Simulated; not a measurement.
# Si3Sn: phonon spectrum

This session takes Si3Sn and sets out to relax the cell, tighten the relaxation for response calculations and compute the phonon dispersion and the harmonic thermodynamics.

Method: DFT PBEsol, scalar-relativistic, plane waves, PAW.

**1. Starting point**

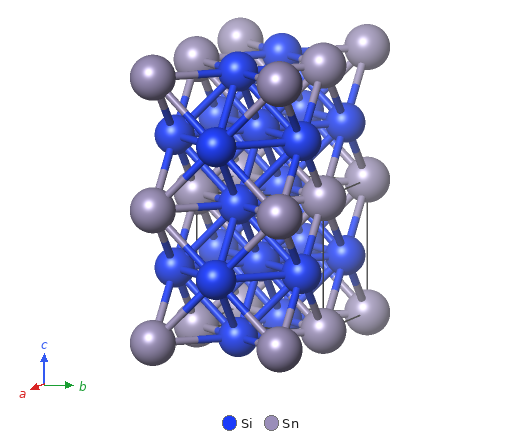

The starting structure, seen slightly off an axis (silicon blue, tin purple). 2×1×2 cells are drawn. Atoms on the faces are drawn again on the opposite ones.

As a file:

```cif
data_structure
_symmetry_space_group_name_H-M 'P 1'
_symmetry_Int_Tables_number 1
_cell_length_a 3.3916
_cell_length_b 3.3916
_cell_length_c 3.3916
_cell_angle_alpha 90.000
_cell_angle_beta 90.000
_cell_angle_gamma 90.000
_cell_volume 39.01
loop_
_atom_site_label
_atom_site_type_symbol
_atom_site_fract_x
_atom_site_fract_y
_atom_site_fract_z
_atom_site_occupancy
Si1 Si 0.00000 0.50000 0.50000 1
Si2 Si 0.50000 0.00000 0.50000 1
Si3 Si 0.50000 0.50000 0.00000 1
Sn1 Sn 0.00000 0.00000 0.00000 1
```

The cell was made up by rule, so the compound may not exist in this form.

**2. A first look at the start**

input.yaml reads:

```yaml
crystal:
  lattice:
    - [3.3915564296, 0.0, 0.0]
    - [0.0, 3.3915564296, 0.0]
    - [0.0, 0.0, 3.3915564296]
  atoms:
    - { symbol: Si, position: [0.0, 0.5, 0.5] }
    - { symbol: Si, position: [0.5, 0.0, 0.5] }
    - { symbol: Si, position: [0.5, 0.5, 0.0] }
    - { symbol: Sn, position: [0.0, 0.0, 0.0] }
basis:
  ecutwfc: 420
kpoints:
  mp_grid: { grid: [6, 6, 6] }
hamiltonian:
  xc: pbesol
scf:
  occupations: { method: gaussian, width: 0.1 }
output:
  forces: true
  stress: true
  eigenvalues: true
```

Started as:

```console
$ dft run input.yaml --threads 2 --pin off --max-ram 6144MiB --backend cpu --events-out ev --progress --plain --runs-dir out
```

What it wrote (excerpt; [...] marks lines left out):

```text
Warning: RAYON_NUM_THREADS=2 ignored (pool sized by the plan → 2); use --threads N
[...]
Pseudopotentials: kind: paw
Pseudopotential: Si, paw, valence charge 4, recommended cutoff 420 eV (normal), Si.paw
Pseudopotential: Sn, paw, valence charge 14, recommended cutoff 420 eV (normal), Sn.paw
Functional definition: PBEsol
[...]
Crystal: 4 atoms, lattice volume = 39.012 Å³
Basis set: ecut = 420 eV, 751 PW (Γ), exchange–correlation on 48×48×48 points (8 copies of the dense FFT grid, shifted against one another)
Bands: 17, of which v1, the nominal top of the filled ones, is band 13 counted from 1 (12 counted from 0)
Symmetry: 48 space group operations
Space group: Pm-3m (ITA 221), of the structure as read, at distance tolerance 3.4e-5 Å
k-points: 20 of 216
[...]
SCF iter   1: F=—  HF=-7802.204752 eV  |F-HF|=—  |Δ(HF+E_count)|=         —  Δρ=7.28e-3  dr2=1.94e-2  ethr=1.77e-3  ⟨swp⟩=7.7  Hψ=2225  notcnv=0
[...]
SCF iter   6: F=-7802.196285 eV  HF=-7802.196285 eV  |F-HF|=3.97e-10  |Δ(HF+E_count)|=   1.78e-7  Δρ=2.06e-6  dr2=7.54e-10  ethr=3.85e-10  ⟨swp⟩=7.7  Hψ=1801  notcnv=0
[...]
SCF converged after 6 iterations
Free energy (F): -7802.196285 eV
[...]
E sigma→0 (E₀):  -7802.193632 eV
Entropy (-TS):   -0.005306 eV (-1.327 meV/atom)
Fermi energy:    21.813373 eV
[...]
--- Forces (eV/Å), atoms counted from 1 ---
  atom   1  Si     0.00000000     0.00000000     0.00000000
  atom   2  Si    -0.00000000     0.00000000     0.00000000
  atom   3  Si    -0.00000000    -0.00000000     0.00000000
  atom   4  Sn    -0.00000000     0.00000000     0.00000000
[...]
--- Stress (GPa, compression-positive) ---
      170.411516       0.000000       0.000000
        0.000000     170.411516       0.000000
        0.000000       0.000000     170.411516
  P = ⅓ Tr σ = 170.4115 GPa (1704.115 kbar)
--- Band table (eV; the first three rows and the last of 20) ---
  k-point 0: bands = ["-1.4407", "-1.4407", "-1.2178", "-1.2178", "-1.2178", "2.0013", "13.6731", "13.6731", "13.6731", "16.6721", "17.1419", "17.1419", "24.6754", "24.6754", "24.6754", "26.2853", "26.2853"]
[...]
```

Wall time 1.1 s (2 threads of Arm Neoverse V2, shared host); peak memory 0.29 GiB.

Read-out: pressure 170.4 GPa, largest force 0.00 eV/Å, gap on this mesh none (metal). With stress or forces this large, a rough relaxation on a coarse mesh goes ahead of the careful one.

**3. Rough relaxation on the coarse mesh**

Changes to input.yaml since step 2:

```diff
@@ -22 +22,6 @@
   eigenvalues: true
+relax:
+  adjacent_minimum: "off"
+  f_tol: 0.05
+  max_steps: 80
+  cell: { stress_tol: 0.5 }
```

Started as:

```console
$ dft run input.yaml --threads 2 --pin off --max-ram 6144MiB --backend cpu --events-out ev --progress --plain --runs-dir out
```

What it wrote:

```text
Warning: RAYON_NUM_THREADS=2 ignored (pool sized by the plan → 2); use --threads N
Engine: dft, aarch64-unknown-linux-gnu
[... 4 set-up lines as earlier in the session ...]
  exchange = pbesol_x
  correlation = pbesol_c
Crystal: 4 atoms, lattice volume = 39.012 Å³
Basis set: ecut = 420 eV, 751 PW (Γ), exchange–correlation on 48×48×48 points (8 copies of the dense FFT grid, shifted against one another)
Bands: 17, of which v1, the nominal top of the filled ones, is band 13 counted from 1 (12 counted from 0)
[... 2 set-up lines as earlier in the session ...]
k-points: 20 of 216
Non-local potential: Si, projectors of the file, l = 0: 2, l = 1: 2, l = 2: 2
Non-local potential: Sn, projectors of the file, l = 0: 2, l = 1: 2, l = 2: 2, l = 3: 2
PAW form: soft (Blöchl's): semilocal exchange-correlation on the pseudo side does not see the compensation charge
PAW frozen core: Si, regenerated for the run's functional, and the local potential with it (the file was generated under x = pbe(κ = 0.804, μ = 0.2195149727645171), c = pbe(β = 0.06672455060314922))
PAW frozen core: Sn, regenerated for the run's functional, and the local potential with it (the file was generated under x = pbe(κ = 0.804, μ = 0.2195149727645171), c = pbe(β = 0.06672455060314922))
PAW one-centre angular grid: Si, 110 points (default); XC on 64 Gauss nodes
PAW one-centre angular grid: Sn, 590 points (default); XC on 64 Gauss nodes
Initial density: superposition of atomic densities (neutral atoms: chi_scale 0, normalization atom), corrected by the library's trained network
Initial wavefunctions: pseudopotential atomic-orbital guess
Functional: x = pbesol(κ = 0.804, μ = 0.12345679012345678), c = pbesol(β = 0.046)
SCF iter   1: F=—  HF=-7802.204752 eV  |F-HF|=—  |Δ(HF+E_count)|=         —  Δρ=7.28e-3  dr2=1.94e-2  ethr=1.77e-3  ⟨swp⟩=7.7  Hψ=2225  notcnv=0
preconditioner: auto → none  [insulator: Δε(μ)=0.168 eV  Ē_g=16.843 eV  σ=0.100 eV  W_gap=0.76  n_scr=6 (ndim 8)  ℏωp=30.3 eV  f_vac=0.000  D(μ)=0.98/eV (n_scr^D=6)  ε∞_Penn≈4.2]
SCF iter   2: F=—  HF=-7802.196903 eV  |F-HF|=—  |Δ(HF+E_count)|=   7.85e-3  Δρ=3.09e-3  dr2=2.09e-3  ethr=7.46e-5  ⟨swp⟩=2.7  Hψ=747  notcnv=0
SCF iter   3: F=—  HF=-7802.196325 eV  |F-HF|=—  |Δ(HF+E_count)|=   5.78e-4  Δρ=8.45e-4  dr2=1.84e-4  ethr=8.04e-6  ⟨swp⟩=2.7  Hψ=613  notcnv=0
SCF iter   4: F=—  HF=-7802.196302 eV  |F-HF|=—  |Δ(HF+E_count)|=   2.27e-5  Δρ=1.65e-4  dr2=1.27e-5  ethr=7.09e-7  ⟨swp⟩=2.0  Hψ=572  notcnv=0
SCF iter   5: F=—  HF=-7802.196285 eV  |F-HF|=—  |Δ(HF+E_count)|=   1.70e-5  Δρ=3.35e-5  dr2=2.23e-7  ethr=4.90e-8  ⟨swp⟩=2.0  Hψ=599  notcnv=0
SCF iter   6: F=-7802.196285 eV  HF=-7802.196285 eV  |F-HF|=3.97e-10  |Δ(HF+E_count)|=   1.78e-7  Δρ=2.06e-6  dr2=7.54e-10  ethr=3.85e-10  ⟨swp⟩=7.7  Hψ=1801  notcnv=0
SCF 1 converged in 6 iterations: F = -7802.196285 eV  dr2 = 7.54e-10
relax step   1: F+E_penalty+E_count = -7802.19628530 eV  Δ(F+E_penalty+E_count) = +0.000e0 eV  max|allowed force component| = 1.446e-30 eV/Å  Δτ_max = 0.0000 Å  P = +170.412 GPa  Ω = 39.012 Å³  (6 SCF iters, dr2 threshold 1.00e-7 eV, accepted)
Crystal: 4 atoms, lattice volume = 45.000 Å³
Basis set: ecut = 420 eV, 895 PW (Γ), exchange–correlation on 48×48×48 points (8 copies of the dense FFT grid, shifted against one another)
Initial density: handed on by an earlier stage of this run
Initial wavefunctions: those handed on with the density
iter 1 solved again at ethr=3.91e-4 eV; its pass at ethr=3.10e-3 eV (dr2=1.02e-1 eV) is discarded
SCF iter   1: F=—  HF=-7807.049584 eV  |F-HF|=—  |Δ(HF+E_count)|=         —  Δρ=1.22e-2  dr2=1.03e-1  ethr=3.91e-4  ⟨swp⟩=1.0  Hψ=2578  notcnv=0
preconditioner: auto → none  [insulator: Δε(μ)=0.287 eV  Ē_g=16.142 eV  σ=0.100 eV  W_gap=0.89  n_scr=6 (ndim 8)  ℏωp=28.2 eV  f_vac=0.000  D(μ)=0.73/eV (n_scr^D=0)  ε∞_Penn≈4.1]
SCF iter   2: F=—  HF=-7807.007489 eV  |F-HF|=—  |Δ(HF+E_count)|=   4.21e-2  Δρ=5.13e-3  dr2=7.27e-3  ethr=3.91e-4  ⟨swp⟩=2.5  Hψ=623  notcnv=0
SCF iter   3: F=—  HF=-7807.003969 eV  |F-HF|=—  |Δ(HF+E_count)|=   3.52e-3  Δρ=1.99e-3  dr2=1.20e-3  ethr=2.80e-5  ⟨swp⟩=2.1  Hψ=621  notcnv=0
SCF iter   4: F=—  HF=-7807.003427 eV  |F-HF|=—  |Δ(HF+E_count)|=   5.42e-4  Δρ=1.06e-4  dr2=2.52e-6  ethr=4.63e-6  ⟨swp⟩=2.0  Hψ=500  notcnv=0
SCF iter   5: F=—  HF=-7807.003615 eV  |F-HF|=—  |Δ(HF+E_count)|=   1.88e-4  Δρ=2.02e-5  dr2=8.50e-8  ethr=1.54e-9  ⟨swp⟩=7.5  Hψ=1995  notcnv=0
SCF iter   6: F=-7807.003615 eV  HF=-7807.003615 eV  |F-HF|=5.12e-10  |Δ(HF+E_count)|=   2.54e-7  Δρ=3.36e-6  dr2=2.86e-9  ethr=3.27e-10  ⟨swp⟩=2.0  Hψ=1235  notcnv=0
SCF 2 converged in 6 iterations: F = -7807.003615 eV  dr2 = 2.86e-9
relax step   2: F+E_penalty+E_count = -7807.00361534 eV  Δ(F+E_penalty+E_count) = -4.807e0 eV  max|allowed force component| = 1.890e-30 eV/Å  Δτ_max = 0.0000 Å  P = +94.407 GPa  Ω = 45.000 Å³  energy of the carried Pulay correction = -9.872e-3 eV  (6 SCF iters, dr2 threshold 4.00e-7 eV, accepted)
Crystal: 4 atoms, lattice volume = 51.572 Å³
Basis set: ecut = 420 eV, 1021 PW (Γ), exchange–correlation on 48×48×48 points (8 copies of the dense FFT grid, shifted against one another)
iter 1 solved again at ethr=2.47e-4 eV; its pass at ethr=3.10e-3 eV (dr2=6.42e-2 eV) is discarded
SCF iter   1: F=—  HF=-7809.884002 eV  |F-HF|=—  |Δ(HF+E_count)|=         —  Δρ=9.14e-3  dr2=6.72e-2  ethr=2.47e-4  ⟨swp⟩=1.1  Hψ=2463  notcnv=0
preconditioner: auto → Kerker (q_TF=auto, 2.434 Å⁻¹)  [metal: Δε(μ)=0.059 eV  Ē_g=15.300 eV  σ=0.100 eV  W_gap=0.32  n_scr=18 (ndim 8)  ℏωp=26.4 eV  f_vac=0.000  D(μ)=2.57/eV (n_scr^D=26)]
SCF iter   2: F=—  HF=-7809.866028 eV  |F-HF|=—  |Δ(HF+E_count)|=   1.80e-2  Δρ=5.82e-3  dr2=2.62e-2  ethr=2.47e-4  ⟨swp⟩=1.1  Hψ=359  notcnv=0
SCF iter   3: F=—  HF=-7809.855841 eV  |F-HF|=—  |Δ(HF+E_count)|=   1.02e-2  Δρ=6.18e-4  dr2=2.21e-4  ethr=1.01e-4  ⟨swp⟩=2.1  Hψ=499  notcnv=0
SCF iter   4: F=—  HF=-7809.856043 eV  |F-HF|=—  |Δ(HF+E_count)|=   2.02e-4  Δρ=1.50e-4  dr2=8.93e-6  ethr=8.52e-7  ⟨swp⟩=2.0  Hψ=597  notcnv=0
SCF iter   5: F=-7809.856034 eV  HF=-7809.856034 eV  |F-HF|=1.04e-7  |Δ(HF+E_count)|=   8.66e-6  Δρ=2.41e-5  dr2=2.68e-7  ethr=1.54e-9  ⟨swp⟩=5.3  Hψ=1944  notcnv=0
SCF 3 converged in 5 iterations: F = -7809.856034 eV  dr2 = 2.68e-7
relax step   3: F+E_penalty+E_count = -7809.85603412 eV  Δ(F+E_penalty+E_count) = -2.852e0 eV  max|allowed force component| = 1.874e-30 eV/Å  Δτ_max = 0.0000 Å  P = +49.727 GPa  Ω = 51.572 Å³  energy of the carried Pulay correction = -1.922e-2 eV  (5 SCF iters, dr2 threshold 4.00e-7 eV, accepted)
[... 10 lines left out ...]
relax step   4: F+E_penalty+E_count = -7811.39871620 eV  Δ(F+E_penalty+E_count) = -1.543e0 eV  max|allowed force component| = 1.939e-30 eV/Å  Δτ_max = 0.0000 Å  P = +21.824 GPa  Ω = 58.754 Å³  energy of the carried Pulay correction = -2.803e-2 eV  (5 SCF iters, dr2 threshold 4.00e-7 eV, accepted)
[... 10 lines left out ...]
relax step   5: F+E_penalty+E_count = -7811.98463468 eV  Δ(F+E_penalty+E_count) = -5.859e-1 eV  max|allowed force component| = 1.602e-30 eV/Å  Δτ_max = 0.0000 Å  P = +3.671 GPa  Ω = 66.783 Å³  energy of the carried Pulay correction = -3.650e-2 eV  (5 SCF iters, dr2 threshold 4.00e-7 eV, accepted)
[... 10 lines left out ...]
relax step   6: F+E_penalty+E_count = -7812.00891594 eV  Δ(F+E_penalty+E_count) = -2.428e-2 eV  max|allowed force component| = 5.423e-31 eV/Å  Δτ_max = 0.0000 Å  P = -0.105 GPa  Ω = 69.238 Å³  energy of the carried Pulay correction = -3.885e-2 eV  (5 SCF iters, dr2 threshold 4.00e-7 eV, accepted)
[... 11 lines left out ...]
relax step   7: F+E_penalty+E_count = -7812.14782835 eV  Δ(F+E_penalty+E_count) = -1.389e-1 eV  max|allowed force component| = 3.944e-31 eV/Å  Δτ_max = 0.0000 Å  P = +2.064 GPa  Ω = 69.238 Å³  stress off target by 2.06e0 GPa  SCF on the basis re-selected at this cell (its energy is not comparable with the rows above)  (6 SCF iters)
[... 9 lines left out ...]
relax step   8: F+E_penalty+E_count = -7812.15853084 eV  Δ(F+E_penalty+E_count) = -1.070e-2 eV  max|allowed force component| = 3.451e-31 eV/Å  Δτ_max = 0.0000 Å  P = +0.352 GPa  Ω = 70.729 Å³  energy of the carried Pulay correction = -4.111e-4 eV  (4 SCF iters, dr2 threshold 4.00e-7 eV, accepted)
iter 1 solved again at ethr=1.06e-7 eV; its pass at ethr=3.10e-3 eV (dr2=2.76e-5 eV) is discarded
SCF iter   1: F=—  HF=-7812.158942 eV  |F-HF|=—  |Δ(HF+E_count)|=         —  Δρ=2.21e-5  dr2=1.17e-7  ethr=1.06e-7  ⟨swp⟩=3.1  Hψ=2880  notcnv=0
preconditioner: auto → Kerker (q_TF=auto, 2.309 Å⁻¹)  [metal: Δε(μ)=0.024 eV  Ē_g=13.641 eV  σ=0.100 eV  W_gap=0.14  n_scr=18 (ndim 8)  ℏωp=22.5 eV  f_vac=0.000  D(μ)=2.87/eV (n_scr^D=26)]
SCF iter   2: F=—  HF=-7812.158911 eV  |F-HF|=—  |Δ(HF+E_count)|=   3.10e-5  Δρ=1.16e-5  dr2=3.99e-8  ethr=4.51e-10  ⟨swp⟩=2.1  Hψ=603  notcnv=0
SCF iter   3: F=—  HF=-7812.158911 eV  |F-HF|=—  |Δ(HF+E_count)|=   7.73e-9  Δρ=3.23e-6  dr2=5.44e-9  ethr=1.53e-10  ⟨swp⟩=1.1  Hψ=367  notcnv=0
SCF iter   4: F=-7812.158911 eV  HF=-7812.158911 eV  |F-HF|=1.18e-11  |Δ(HF+E_count)|=  9.67e-10  Δρ=5.24e-7  dr2=1.20e-10  ethr=1.54e-11  ⟨swp⟩=5.0  Hψ=1337  notcnv=0
SCF 9 converged in 4 iterations: F = -7812.158911 eV  dr2 = 1.20e-10
relax step   9: F+E_penalty+E_count = -7812.15891131 eV  Δ(F+E_penalty+E_count) = -3.805e-4 eV  max|allowed force component| = 2.260e-31 eV/Å  Δτ_max = 0.0000 Å  P = +0.348 GPa  Ω = 70.729 Å³  stress off target by 3.48e-1 GPa  SCF on the basis re-selected at this cell (its energy is not comparable with the rows above)  (4 SCF iters)
basis re-selected at this cell: Δ(F+E_penalty+E_count) = -3.805e-4 eV, ΔP = -0.005 GPa vs the last step (what re-selecting the basis moved, of the pressure what is left beyond the Pulay correction that the steps carried, after the strain that the cell walked since its last selection, with what the two solves' SCF thresholds leave and, on support functions, any second-order correction that the steps lacked; it is no measure of the basis error at this ecutwfc). This SCF's stress stands 3.48e-1 GPa from its target on what of the cell is left free (relax.cell.stress_tol is 5.00e-1 GPa) and its largest allowed force component is 2.26e-31 eV/Å (relax.f_tol is 5.00e-2 eV/Å): within both
SCF converged after 4 iterations
Free energy (F): -7812.158911 eV
Harris-Foulkes:  -7812.158911 eV  (|F-HF|=1.18e-11)
Internal energy: -7812.144546 eV  (E = F + TS)
E sigma→0 (E₀):  -7812.151729 eV
Entropy (-TS):   -0.014365 eV (-3.591 meV/atom)
Fermi energy:    10.634263 eV
--- Per-component energies (eV) ---
  E_band       = -20.786935
  E_kinetic    = 306.041381
  E_local      = -1060.610719  (includes V_loc(G=0)·N_el)
  E_nonlocal   = 47.161599
  E_hartree    = 643.279524
  E_xc         = -545.123927
  E_vxc        = -239.536825  (∫ρ·V_xc dr)
  E_paw        = -5559.890878  (= ΣΔE_a)
  E_vpaw       = -360.401334  (= ΣTr[D̂ρ^β])
  E_aug_tail   = 0.000022  (compensation charges beyond the density's cutoff)
  E_ewald      = -1643.381070
  E_core_change = 0.379522  (= ΣΔE_core)
  E_smearing   = -0.014365  (= −TS)
  E_closure    = -0.000000  (closes the sum)
  Σ components = -7812.158911   (vs F -7812.158911, Δ=0.00e0)
--- Forces (eV/Å), atoms counted from 1 ---
  atom   1  Si    -0.00000000    -0.00000000     0.00000000
  atom   2  Si    -0.00000000     0.00000000     0.00000000
  atom   3  Si    -0.00000000     0.00000000    -0.00000000
  atom   4  Sn    -0.00000000     0.00000000     0.00000000
  max |Σ_I F_I| component: 4.27e-31 eV/Å
--- Stress (GPa, compression-positive) ---
        0.347668      -0.000000       0.000000
       -0.000000       0.347668      -0.000000
        0.000000      -0.000000       0.347668
  P = ⅓ Tr σ = 0.3477 GPa (3.477 kbar)
--- Band table (eV; the first three rows and the last of 20) ---
  k-point 0: bands = ["-10.8161", "-10.8161", "-10.7974", "-10.7974", "-10.7974", "-2.5495", "5.9693", "5.9693", "5.9693", "6.0398", "6.0398", "6.5320", "12.8046", "12.8046", "12.8046", "13.9431", "13.9431"]
  k-point 1: bands = ["-10.8154", "-10.8093", "-10.8000", "-10.8000", "-10.7972", "-2.3063", "3.4915", "6.1964", "6.2165", "6.2165", "6.5549", "9.0847", "11.7017", "11.7017", "11.8194", "12.5061", "13.6421"]
  k-point 2: bands = ["-10.8140", "-10.8052", "-10.8052", "-10.7968", "-10.7957", "-1.5772", "1.3410", "6.5939", "6.9500", "6.9500", "7.1166", "9.7756", "9.7756", "10.4226", "10.6579", "12.3475", "14.2637"]
  k-point 19: bands = ["-10.8219", "-10.8219", "-10.8219", "-10.7718", "-10.7718", "3.4644", "3.5017", "3.5017", "3.5017", "4.5246", "4.5246", "4.5246", "4.8010", "17.0600", "17.0600", "17.0600", "17.4810"]
--- Relaxed structure (7 steps of the walk, 7 accepted, 2 SCFs on fresh bases) ---
  F+E_penalty+E_count = -7812.15891131 eV   max|allowed force component| = 2.260e-31 eV/Å   (the final SCF, on the basis selected at the relaxed cell)
  cell:  # Å, volume = 70.7290 Å³
    - [4.135542256292829, -1.3040150665121904e-34, 3.145685575832485e-33]
    - [3.207877063619989e-33, 4.135542256292829, -2.5679065925163143e-34]
    - [2.3753135980775903e-33, 0.0, 4.135542256292829]
  atoms:
    - { symbol: Si, position: [-1.5379547338576587e-35, 0.5, 0.5] }
    - { symbol: Si, position: [0.5, -9.612217086609103e-36, 0.5] }
    - { symbol: Si, position: [0.5, 0.5, -1.0055857875223286e-35] }
    - { symbol: Sn, position: [-2.720996836825044e-35, 2.2182039430618828e-36, -5.915210514832006e-37] }
```

Run time: 5.6 s. Hardware: 2 threads of Arm Neoverse V2, shared host; peak memory 0.34 GiB.

Relaxation path:

| step | E - E(step 1) (eV/cell) | largest force component (eV/Å) | pressure (GPa) | volume (Å³) |
| --- | --- | --- | --- | --- |
| 1 | 0.0000 | 0.0000 | 170.41 | 39.01 |
| 2 | -4.8073 | 0.0000 | 94.41 | 45.00 |
| 3 | -7.6597 | 0.0000 | 49.73 | 51.57 |
| 4 | -9.2024 | 0.0000 | 21.82 | 58.75 |
| 5 | -9.7883 | 0.0000 | 3.67 | 66.78 |
| 6 | -9.8126 | 0.0000 | -0.11 | 69.24 |
| 7 | -9.9515 | 0.0000 | 2.06 | 69.24 |
| 8 | -9.9622 | 0.0000 | 0.35 | 70.73 |
| 9 | -9.9626 | 0.0000 | 0.35 | 70.73 |

Step 1 is the start. Steps 7, 9 each repeat the geometry before them on a plane-wave basis chosen anew, so the energy can jump there without any move.

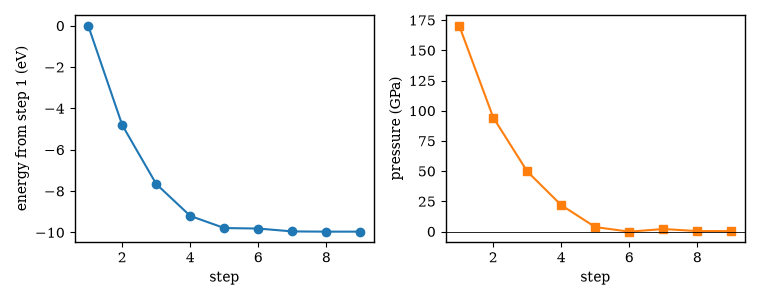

Energy and pressure along the relaxation.

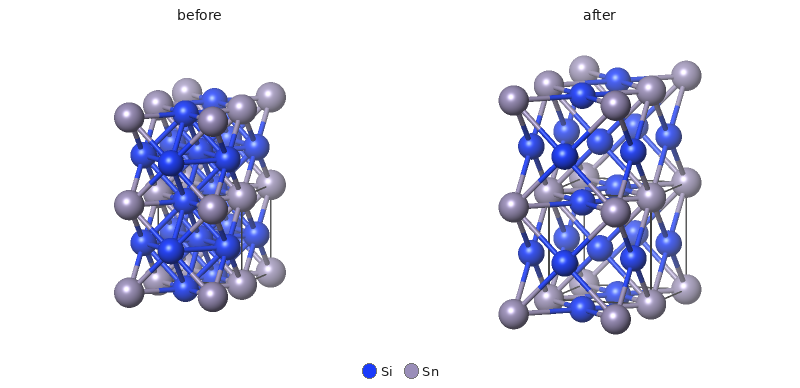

The structure before (left) and after (right) the relaxation, drawn at the same scale.

|  | before | after | change |
| --- | --- | --- | --- |
| a (Å) | 3.392 | 4.136 | +21.9 % |
| b (Å) | 3.392 | 4.136 | +21.9 % |
| c (Å) | 3.392 | 4.136 | +21.9 % |
| volume (Å³/atom) | 9.75 | 17.68 | +81.3 % |
| shortest distance (Å) | 2.398 | 2.924 | +21.9 % |
| space group (0.01 Å) | Pm-3m | Pm-3m | same |

Forces and stress were held to the start's 48 operations: a distortion of lower symmetry was not tested.

[end of part 1 of 2]
